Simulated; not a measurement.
## Geometry relaxation, with input and output: SnH2Cl2

- system: SnH2Cl2
- method: RKS PBE/def2-SVP

The input holds or restrains some coordinates. It belongs to a series of runs on one base structure; here: pulled along the bonds that form and break, towards end B. Figures and captions count atoms from 1; the log counts them from 0 in places.

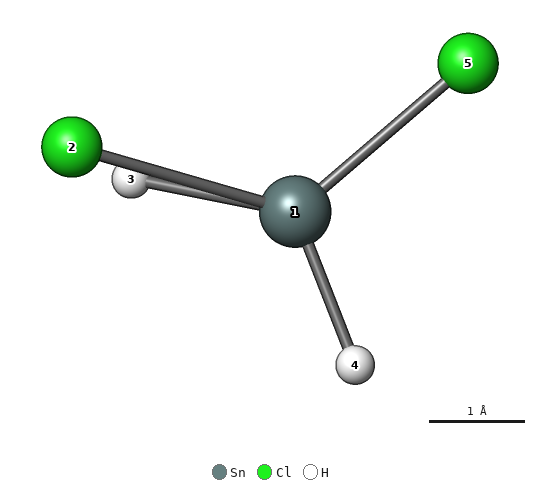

*The starting structure (ball-and-stick view, seen on its broad side; atoms are numbered from 1 in the order of the input). Sticks mark near contacts.*

## Input
```yaml
crystal:
  periodic: [false, false, false]
  atoms:
    - { symbol: Sn, position_ang: [0.0, 0.0, 0.0] }
    - { symbol: Cl, position_ang: [1.5152, 0.0, 2.1251] }
    - { symbol: H, position_ang: [1.9164, 0.0, 0.3021] }
    - { symbol: H, position_ang: [-0.8195, 1.4198, -0.5794] }
    - { symbol: Cl, position_ang: [-1.1351, -1.9666, -0.8025] }
basis:
  gaussian: { orbitals: def2-SVP }
hamiltonian:
  xc: pbe
relax:
  f_tol: 0.15
  max_steps: 25
  restrain:
    - { distance: [1, 2], at: 1.37, k: 30.0 }
    - { distance: [0, 1], at: 3.61, k: 30.0 }
    - { distance: [0, 2], at: 2.94, k: 30.0 }
```

Launched with:
```bash
dft run input.yaml --threads 1 --pin off --max-ram 2048MiB --backend cpu --events-out ev --progress --plain --runs-dir out
```

## Log
```
The last accepted step is kept in [file] (removed where the run ends without a failure and the disk answers)
Engine: dft, aarch64-unknown-linux-gnu
Functional definition: PBE
  parameter kappa = 0.804
  parameter beta = 0.06672455060314922
  exchange = pbe_x(kappa = kappa, mu = beta*pi^2/3)
  correlation = pbe_c(beta = beta)
797 factors; their error is unknown
mean field evaluation 1: about -30889.0942 eV, gradient 2.1e1 eV
mean field evaluation 2: about -30878.8696 eV, gradient 5.9e1 eV
mean field evaluation 4: about -30890.3680 eV, gradient 5.8e0 eV
mean field evaluation 8: about -30890.5022 eV, gradient 1.3e-1 eV
mean field evaluation 16: about -30890.4731 eV, gradient 2.7e-5 eV
mean field -30890.47314505 eV, -1135.2039497657 hartree, gradient 2.7e-5 eV, S^2 0.000000; 1 other end points of the search recorded, 0 dependent functions left out
the calculation of the forces begins
reference -30890.47317967 eV, -1135.2039510380 hartree; 29, 29 occupied and 43, 43 virtual orbitals, 797 factors
relax step   1: F+E_penalty+E_count = -30890.47314505 eV  Δ(F+E_penalty+E_count) = +0.000e0 eV  max|allowed force component| = 2.648e0 eV/Å  E_restraint = 33.69885146 eV  max|allowed force component, restraints' pulls added| = 4.440e1 eV/Å  Δτ_max = 0.0000 Å  (38 SCF iters, accepted)
  distance Cl 1 - H 2 = 1.8666 Å
  distance Sn 0 - Cl 1 = 2.6100 Å
  distance Sn 0 - H 2 = 1.9401 Å
these checks for a lower state are left out or cut short: starts, cluster_reference, orbital_swaps, neighbouring_geometries, increment
797 factors; their error is unknown
mean field -30889.80415750 eV, -1135.1793649268 hartree, gradient 9.0e-6 eV, S^2 0.000000; 0 other end points of the search recorded, 0 dependent functions left out
the calculation of the forces begins
reference -30889.80419170 eV, -1135.1793661836 hartree; 29, 29 occupied and 43, 43 virtual orbitals, 797 factors
relax step   2: F+E_penalty+E_count = -30889.80415750 eV  Δ(F+E_penalty+E_count) = +6.690e-1 eV  max|allowed force component| = 4.486e0 eV/Å  E_restraint = 19.06627158 eV  max|allowed force component, restraints' pulls added| = 3.016e1 eV/Å  Δτ_max = 0.1950 Å  (36 SCF iters, accepted)
  distance Cl 1 - H 2 = 1.8200 Å
  distance Sn 0 - Cl 1 = 2.8679 Å
  distance Sn 0 - H 2 = 2.2204 Å
these checks for a lower state are left out or cut short: starts, cluster_reference, orbital_swaps, neighbouring_geometries, increment
797 factors; their error is unknown
mean field evaluation 32: about -30889.3810 eV, gradient 6.0e-2 eV
mean field -30889.35073507 eV, -1135.1627019600 hartree, gradient 9.6e-6 eV, S^2 0.000000; 0 other end points of the search recorded, 0 dependent functions left out
the calculation of the forces begins
reference -30889.35076886 eV, -1135.1627032015 hartree; 29, 29 occupied and 43, 43 virtual orbitals, 797 factors
relax step   3: F+E_penalty+E_count = -30889.35073507 eV  Δ(F+E_penalty+E_count) = +4.534e-1 eV  max|allowed force component| = 5.140e0 eV/Å  E_restraint = 7.74518862 eV  max|allowed force component, restraints' pulls added| = 1.648e1 eV/Å  Δτ_max = 0.1949 Å  (34 SCF iters, accepted)
  distance Cl 1 - H 2 = 1.6852 Å
  distance Sn 0 - Cl 1 = 3.1329 Å
  distance Sn 0 - H 2 = 2.5048 Å
these checks for a lower state are left out or cut short: starts, cluster_reference, orbital_swaps, neighbouring_geometries, increment
797 factors; their error is unknown
mean field -30889.77856019 eV, -1135.1784242429 hartree, gradient 8.5e-5 eV, S^2 0.000000; 0 other end points of the search recorded, 0 dependent functions left out
the calculation of the forces begins
reference -30889.77859376 eV, -1135.1784254769 hartree; 29, 29 occupied and 43, 43 virtual orbitals, 797 factors
relax step   4: F+E_penalty+E_count = -30889.77856019 eV  Δ(F+E_penalty+E_count) = -4.278e-1 eV  max|allowed force component| = 4.925e0 eV/Å  E_restraint = 1.29618039 eV  max|allowed force component, restraints' pulls added| = 7.691e0 eV/Å  Δτ_max = 0.1949 Å  (30 SCF iters, accepted)
  distance Cl 1 - H 2 = 1.4789 Å
  distance Sn 0 - Cl 1 = 3.3885 Å
  distance Sn 0 - H 2 = 2.7803 Å
these checks for a lower state are left out or cut short: starts, cluster_reference, orbital_swaps, neighbouring_geometries, increment
797 factors; their error is unknown
mean field -30891.03922929 eV, -1135.2247529781 hartree, gradient 7.2e-5 eV, S^2 0.000000; 0 other end points of the search recorded, 0 dependent functions left out
the calculation of the forces begins
reference -30891.03926351 eV, -1135.2247542354 hartree; 29, 29 occupied and 43, 43 virtual orbitals, 797 factors
relax step   5: F+E_penalty+E_count = -30891.03922929 eV  Δ(F+E_penalty+E_count) = -1.261e0 eV  max|allowed force component| = 2.755e0 eV/Å  E_restraint = 0.04042279 eV  max|allowed force component, restraints' pulls added| = 1.995e0 eV/Å  Δτ_max = 0.1941 Å  (29 SCF iters, accepted)
  distance Cl 1 - H 2 = 1.3331 Å
  distance Sn 0 - Cl 1 = 3.5736 Å
  distance Sn 0 - H 2 = 2.9388 Å
these checks for a lower state are left out or cut short: starts, cluster_reference, orbital_swaps, neighbouring_geometries, increment
797 factors; their error is unknown
mean field -30891.57034974 eV, -1135.2442712943 hartree, gradient 8.8e-5 eV, S^2 0.000000; 0 other end points of the search recorded, 0 dependent functions left out
the calculation of the forces begins
reference -30891.57038389 eV, -1135.2442725493 hartree; 29, 29 occupied and 43, 43 virtual orbitals, 797 factors
relax step   6: F+E_penalty+E_count = -30891.57034974 eV  Δ(F+E_penalty+E_count) = -5.311e-1 eV  max|allowed force component| = 1.205e0 eV/Å  E_restraint = 0.00555312 eV  max|allowed force component, restraints' pulls added| = 7.674e-1 eV/Å  Δτ_max = 0.1945 Å  (29 SCF iters, accepted)
  distance Cl 1 - H 2 = 1.3519 Å
  distance Sn 0 - Cl 1 = 3.6101 Å
  distance Sn 0 - H 2 = 2.9336 Å
these checks for a lower state are left out or cut short: starts, cluster_reference, orbital_swaps, neighbouring_geometries, increment
797 factors; their error is unknown
mean field -30891.77819866 eV, -1135.2519096016 hartree, gradient 1.1e-5 eV, S^2 0.000000; 0 other end points of the search recorded, 0 dependent functions left out
the calculation of the forces begins
reference -30891.77823270 eV, -1135.2519108522 hartree; 29, 29 occupied and 43, 43 virtual orbitals, 797 factors
relax step   7: F+E_penalty+E_count = -30891.77819866 eV  Δ(F+E_penalty+E_count) = -2.078e-1 eV  max|allowed force component| = 1.127e0 eV/Å  E_restraint = 0.00818300 eV  max|allowed force component, restraints' pulls added| = 5.979e-1 eV/Å  Δτ_max = 0.2000 Å  (31 SCF iters, accepted)
  distance Cl 1 - H 2 = 1.3473 Å
  distance Sn 0 - Cl 1 = 3.6154 Å
  distance Sn 0 - H 2 = 2.9395 Å
these checks for a lower state are left out or cut short: starts, cluster_reference, orbital_swaps, neighbouring_geometries, increment
797 factors; their error is unknown
mean field evaluation 64: about -30891.6984 eV, gradient 6.2e0 eV
mean field -30891.83207463 eV, -1135.2538895067 hartree, gradient 1.2e-5 eV, S^2 0.000000; 0 other end points of the search recorded, 0 dependent functions left out
the calculation of the forces begins
reference -30891.83210858 eV, -1135.2538907545 hartree; 29, 29 occupied and 43, 43 virtual orbitals, 797 factors
relax step   8: F+E_penalty+E_count = -30891.83207463 eV  Δ(F+E_penalty+E_count) = -5.388e-2 eV  max|allowed force component| = 9.571e-1 eV/Å  E_restraint = 0.01482264 eV  max|allowed force component, restraints' pulls added| = 6.605e-2 eV/Å  Δτ_max = 0.1394 Å  (30 SCF iters, accepted)
  distance Cl 1 - H 2 = 1.3388 Å
  distance Sn 0 - Cl 1 = 3.6063 Å
  distance Sn 0 - H 2 = 2.9399 Å
```

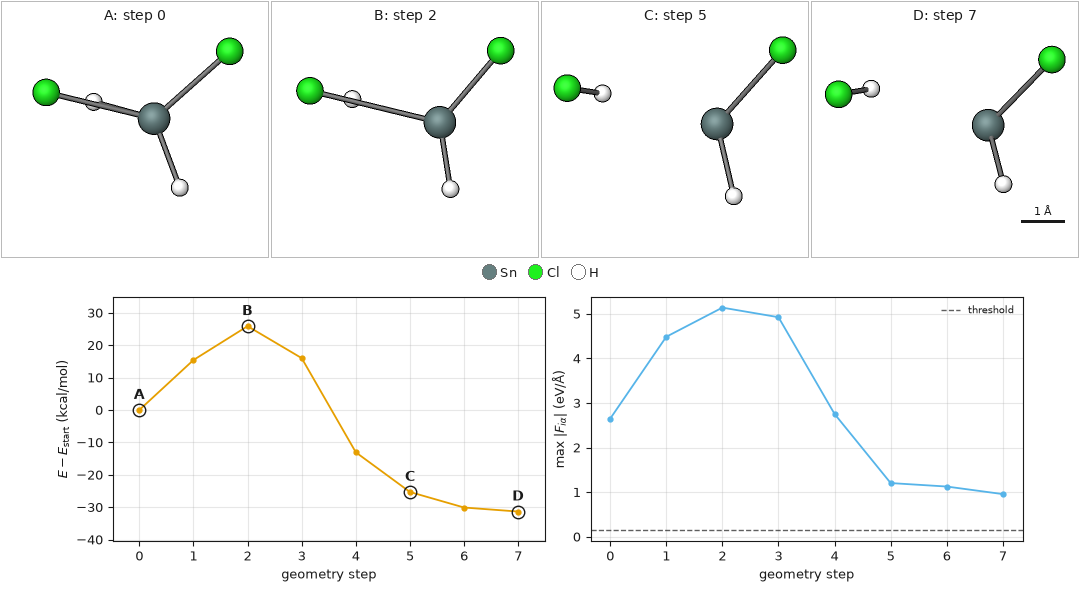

*Frames of the restrained relaxation (ball-and-stick view, seen at a tilt) above the curves, on which the letters mark them (the first geometry is step 0 here and step 1 in the log).*

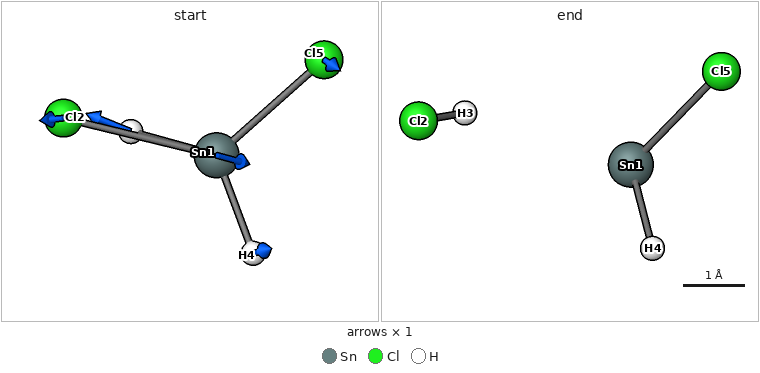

*Before (left) and after (right) the restrained relaxation, at one scale (ball-and-stick view, seen at a tilt). The blue arrows give the displacements, at true length.*

The atom that moves furthest after the best rigid fit is H3 (0.83 Å). Largest moves by element: H 0.83 Å, Sn 0.77 Å, Cl 0.49 Å. Distances before and after: Sn1–H3 1.940 → 2.940 Å, Sn1–Cl2 2.610 → 3.606 Å, Cl2–H3 1.867 → 1.339 Å, Sn1–H4 1.739 → 1.810 Å. New bonds form: Cl2–H3 (1.87 → 1.34 Å). Bonds break: Sn1–Cl2 (2.61 → 3.61 Å), Sn1–H3 (1.94 → 2.94 Å). Among the angles that change: H4–Sn1–Cl5 109.5° → 94.7°. Over 7 geometry steps the energy falls by 31.3 kcal/mol. The largest force component goes from 2.6 to 0.96 eV/Å. (Atoms are counted from 1 in the order of the input.)

```
797 factors; their error is unknown
mean field -30891.83207463 eV, -1135.2538895067 hartree, gradient 1.2e-5 eV, S^2 0.000000; 1 other end points of the search recorded, 0 dependent functions left out
the calculation of the forces begins
reference -30891.83210858 eV, -1135.2538907545 hartree; 29, 29 occupied and 43, 43 virtual orbitals, 797 factors
Total energy: -30891.83210858 eV, -1135.2538907545 hartree
Atom 0 at    -0.013612     0.025310    -0.762793 Å, force    -0.002443     0.040508     0.032719 eV/Å
Atom 1 at     1.987421     0.155203     2.234626 Å, force     0.160154    -0.195974    -0.957059 eV/Å
Atom 2 at     2.350548    -0.129399     0.977854 Å, force    -0.218945     0.185422     0.881427 eV/Å
Atom 3 at    -1.320715     1.254886    -0.525297 Å, force     0.046134    -0.041281     0.021074 eV/Å
Atom 4 at    -1.526642    -1.852799    -0.879092 Å, force     0.015100     0.011325     0.021838 eV/Å
Dipole moment:     0.498382     0.289453    -0.140667 e Å
```

## Trajectory as extended XYZ (Å, eV, eV/Å), 8 frames, from step=1 to step=8
```
5
Properties=species:S:1:pos:R:3:forces:R:3 step=1 energy=-30890.47314
Sn    0.0000    0.0000    0.0000    2.6483  -0.3320  -1.1360
Cl    1.5152    0.0000    2.1251   -0.5238   0.0955   1.3292
H     1.9164    0.0000    0.3021   -1.2942  -0.1731  -1.1051
H    -0.8195    1.4198   -0.5794   -0.6552   0.2095   0.4908
Cl   -1.1351   -1.9666   -0.8025   -0.1751   0.2001   0.4211
5
Properties=species:S:1:pos:R:3:forces:R:3 step=2 energy=-30889.80416
Sn   -0.1586   -0.0012   -0.1135    4.4855  -0.5438   0.0311
Cl    1.5944    0.0005    2.1563    0.1575   0.1258  -0.2611
H     2.0055   -0.0009    0.3833   -1.7314  -0.1366   0.5876
H    -0.8255    1.4241   -0.5785   -1.7200   1.6338  -0.1480
Cl   -1.1389   -1.9694   -0.8023   -1.1916  -1.0792  -0.2096
5
Properties=species:S:1:pos:R:3:forces:R:3 step=3 energy=-30889.35073
Sn   -0.3051   -0.0065   -0.2419    5.1396  -0.2734   1.0859
Cl    1.7046    0.0019    2.1614    0.9420   0.1112  -1.7503
H     2.0814   -0.0016    0.5189   -1.5001  -0.1002   2.3113
H    -0.8473    1.4474   -0.5841   -2.4580   2.8252  -0.7519
Cl   -1.1566   -1.9880   -0.8089   -2.1235  -2.5627  -0.8950
5
Properties=species:S:1:pos:R:3:forces:R:3 step=4 energy=-30889.77856
Sn   -0.4164   -0.0087   -0.3725    4.9248   0.0036   1.4559
Cl    1.8462    0.0042    2.1499    0.9054   0.0715  -2.2385
H     2.1478   -0.0016    0.7021   -0.9537  -0.0663   2.6418
H    -0.8976    1.5025   -0.6029   -2.5559   2.8309  -0.8497
Cl   -1.2031   -2.0432   -0.8312   -2.3207  -2.8398  -1.0095
5
Properties=species:S:1:pos:R:3:forces:R:3 step=5 energy=-30891.03923
Sn   -0.3712   -0.0020   -0.4829    2.7546  -0.1597   0.4787
Cl    2.0029    0.0079    2.1881    0.2310   0.0415  -0.6120
H     2.2348   -0.0080    0.8754   -0.2404  -0.0449   0.7556
H    -1.0599    1.5783   -0.6551   -1.5672   0.7447  -0.3125
Cl   -1.3296   -2.1230   -0.8802   -1.1780  -0.5815  -0.3098
5
Properties=species:S:1:pos:R:3:forces:R:3 step=6 energy=-30891.57035
Sn   -0.2112    0.0001   -0.5473    0.6635   0.0744  -0.0657
Cl    2.0624    0.0171    2.2569    0.2361  -0.0010  -1.1587
H     2.3227   -0.0217    0.9309   -0.2780  -0.0050   1.2049
H    -1.2446    1.5289   -0.6910   -0.3691  -0.4862  -0.0009
Cl   -1.4523   -2.0711   -0.9043   -0.2525   0.4178   0.0204
5
Properties=species:S:1:pos:R:3:forces:R:3 step=7 energy=-30891.77820
Sn   -0.0762    0.0103   -0.6704    0.0589  -0.2071  -0.0751
Cl    2.0316    0.0419    2.2668    0.2182  -0.0198  -1.1269
H     2.3674   -0.0120    0.9632   -0.2777   0.0119   1.0958
H    -1.3025    1.3485   -0.6270   -0.1164  -0.1765   0.0412
Cl   -1.5432   -1.9355   -0.8874    0.1171   0.3914   0.0649
5
Properties=species:S:1:pos:R:3:forces:R:3 step=8 energy=-30891.83207
Sn   -0.0136    0.0253   -0.7628   -0.0024   0.0405   0.0327
Cl    1.9874    0.1552    2.2346    0.1602  -0.1960  -0.9571
H     2.3505   -0.1294    0.9779   -0.2189   0.1854   0.8814
H    -1.3207    1.2549   -0.5253    0.0461  -0.0413   0.0211
Cl   -1.5266   -1.8528   -0.8791    0.0151   0.0113   0.0218
```

## Key numbers

| quantity | value |
| --- | --- |
| outcome | converged under the restraints of the input |
| total energy | −30891.8321 eV |
| mean-field energy | −30891.8321 eV |
| largest force (length of the vector) at the end, held atoms and coordinates included | 0.990 eV/Å |
| hardware | 1 thread of Arm Neoverse V2, 24 GiB of memory available, shared host |
| wall time | 16 s |
| peak memory | 0.12 GiB |
